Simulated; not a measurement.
**C₂FLiMg: density, localisation and related maps**

Input file:

```
crystal:
  periodic: [false, false, false]
  atoms:
    - {symbol: C, position_ang: [1.479843, 0.053536, 1.198512]}
    - {symbol: C, position_ang: [0.799304, 0.921381, 0.548432]}
    - {symbol: F, position_ang: [-1.423152, -0.607164, -0.664753]}
    - {symbol: Li, position_ang: [-0.843278, 1.147391, -0.630933]}
    - {symbol: Mg, position_ang: [0.004132, -1.099914, 0.421832]}
basis:
  gaussian:
    orbitals: def2-TZVPD
hamiltonian:
  xc: pbe0
output: {forces: true, orbitals: {seedname: orbitals}}
```

Launched as:

```sh
dft run input.yaml --threads 1 --pin off --max-ram 2610MiB --events-out events.jsonl --progress --plain --runs-dir runs
```

Geometry: PBE-D3(BJ)/def2-SVP.

Computed with an electronic-structure code, isolated molecule in a Gaussian basis; Kohn-Sham density functional theory, functional PBE0.

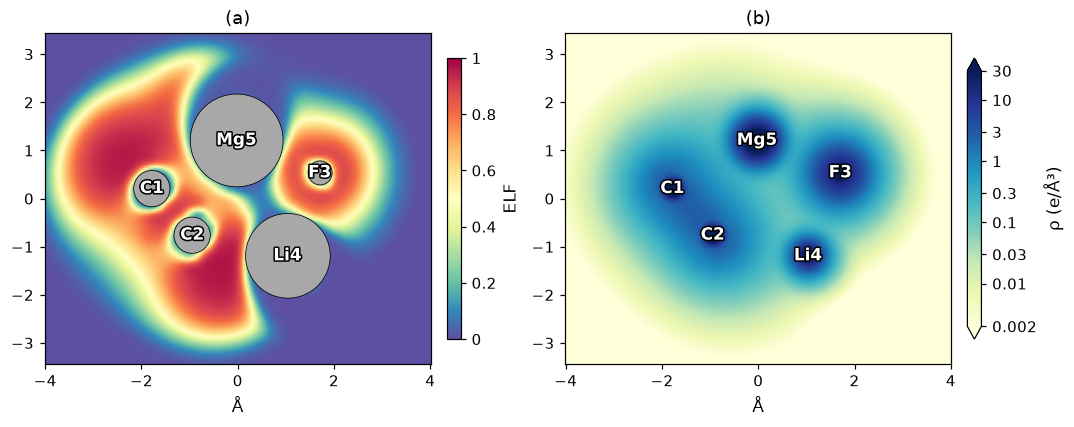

Figure 1. (a) ELF; (b) total electron density on the molecular plane. Grey discs cover the atomic cores in the ELF map.

> What does the map show?

The section cuts through C, F, Li and Mg sites. C–C (1.28 Å): ρ at the midpoint is about 2.7 e/Å³; the ELF peaks at about 0.90 between the atoms: a short, multiple covalent bond. Li–F (1.85 Å): ρ at the midpoint is about 0.41 e/Å³; the ELF peaks at about 0.85 in the valence shell of F, 0.6 Å from its nucleus, and falls to about 0.05 next to Li; an ionic contact with no shared pair. Mg–F (1.86 Å): the density is about 0.48 e/Å³ at the midpoint; the ELF peaks at about 0.85 in the valence shell of F, 0.6 Å from its nucleus, and is about 0.20 at the midpoint: an ionic contact with no shared pair. C–Mg (2.03 Å): ρ is about 0.43 e/Å³ halfway; the ELF peaks at about 0.70 in the valence shell of C, 0.8 Å from its nucleus, and is about 0.40 at the midpoint. C–Li (2.03 Å): ρ is about 0.4 e/Å³ halfway; the ELF peaks at about 0.95 in the valence shell of C, 0.8 Å from its nucleus, and is about 0.85 at the midpoint.

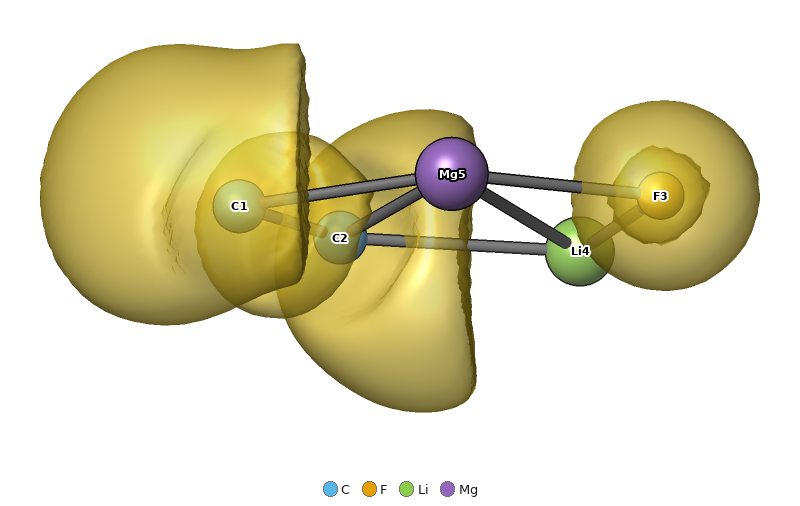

Figure 2. Isosurface of the ELF at 0.75 (yellow), seen from one side. Only the valence region is drawn (cores and ρ < 0.01 e/Å³ removed).

> What do the ELF domains correspond to?

The ELF exceeds this value in one region between bonded C–C atoms (shared pairs), two lobes on C, pointing away from the bonds (lone pairs) and one region wrapped around F (its valence shell).

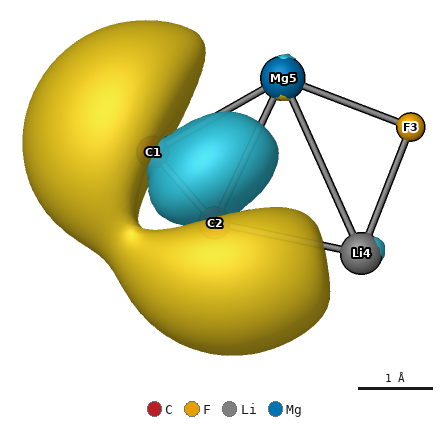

Figure 3. The HOMO at ±0.08 Å⁻³ᐟ² (yellow and cyan are the two phases), seen across its widest extent.

> Where does this orbital lie, and at what energy?

Its weight (Hirshfeld) is mainly on C1 (about 50 %) and C2 (about 40 %); it is symmetric in the molecular plane (an in-plane orbital: σ, lone-pair or in-plane π type). Its energy is −6.01 eV.

Time and hardware: the run behind this (5 atoms in its input) needed 19 s of wall time on one thread of AMD EPYC (Zen 3). The host was shared with other jobs. The program was a development build.
